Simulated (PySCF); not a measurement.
# Run report: Be, atomic calculation

Be, configuration 1s2 2p2, multiplicity 3. Computed at this level: unrestricted HF, aug-cc-pVQZ-DK, spin-free X2C-1e, Gaussian nucleus (PySCF).

Input:
```python
from pyscf import gto, scf, dft, mp, cc
import basis_set_exchange as bse
mol = gto.M(atom="Be 0 0 0", charge=0, spin=2, symmetry="D2h",
            basis=gto.basis.parse(bse.get_basis("aug-cc-pVQZ-DK", elements=["Be"], fmt="nwchem")),
            nucmod="G")
mf = scf.UHF(mol).sfx2c1e()
mf.irrep_nelec = {'Ag': (1, 1), 'B1u': (1, 0), 'B2u': (1, 0)}
mf.kernel()
```

The script is an equivalent of what the driver set up; the driver started from orbitals of its own, so the log can be shorter than this script's would be, and it computed the properties (radii, ⟨L²⟩, response) afterwards. It held the occupations shell by shell, which the script's counts by irreducible representation don't always enforce.

Hardware: 1 CPU thread, shared host.

The program's output (extracts):
```
damping factor = 0
level_shift factor = 0
DIIS = <class 'pyscf.scf.diis.CDIIS'>
diis_start_cycle = 1
diis_space = 10
diis_damp = 0
SCF conv_tol = 1e-09
SCF conv_tol_grad = None
number electrons alpha = 3  beta = 1
cycle= 1 E= -14.3386799468767  delta_E= -2.25e-05  |g|= 0.00127  |ddm|= 0.00242
cycle= 2 E= -14.3386802014249  delta_E= -2.55e-07  |g|= 0.000147  |ddm|= 0.000661
cycle= 3 E= -14.3386802051883  delta_E= -3.76e-09  |g|= 4.58e-06  |ddm|= 0.000203
cycle= 4 E= -14.3386802052116  delta_E= -2.32e-11  |g|= 8.23e-07  |ddm|= 3.07e-05
converged SCF energy = -14.3386802052116  <S^2> = 2.0000528  2S+1 = 3.0000352
```

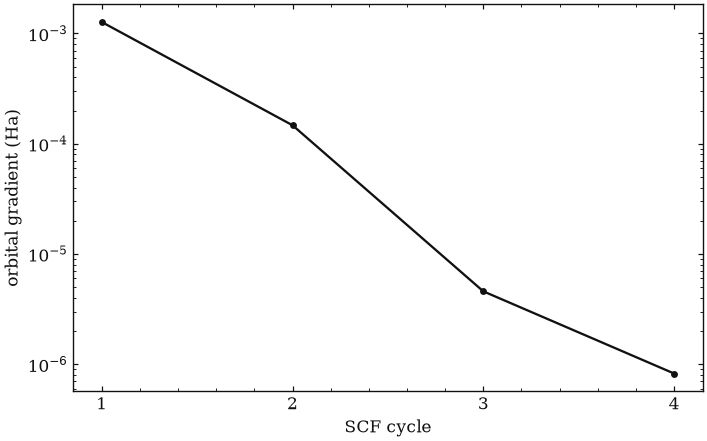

Fig. 1: Convergence: orbital gradient against the SCF cycle. The residual falls at every step. It goes from 0.0013 to 8.2×10⁻⁷ in 4 steps.

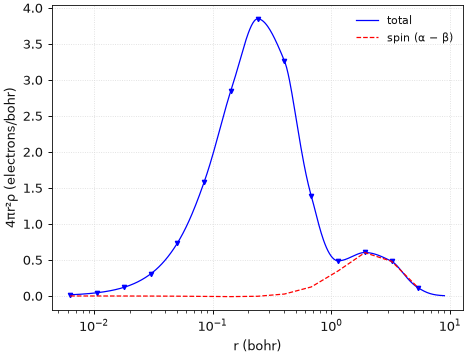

Fig. 2: Spherically averaged radial density 4πr²ρ of the mean field and its spin part; markers are the stored points, which are sparse, and the line is a monotone interpolation between them. The largest stored value is 3.85 electrons/bohr at r = 0.24 bohr. Root-mean-square radii of the shells: 1s 0.484, 2p 3.29 bohr.

Results in brief:

| quantity | value |
| --- | --- |
| outcome | converged |
| total energy | −14.338680 hartree |
| ⟨S²⟩ | 2.000 |
| ⟨L²⟩ | 2.00 |
| SCF iterations | 4 |
| CPU time | 13 s (integrals apart) |

Remarks:

This is not the ground configuration of the species. Caveats: unstable response matrix: no polarizability.
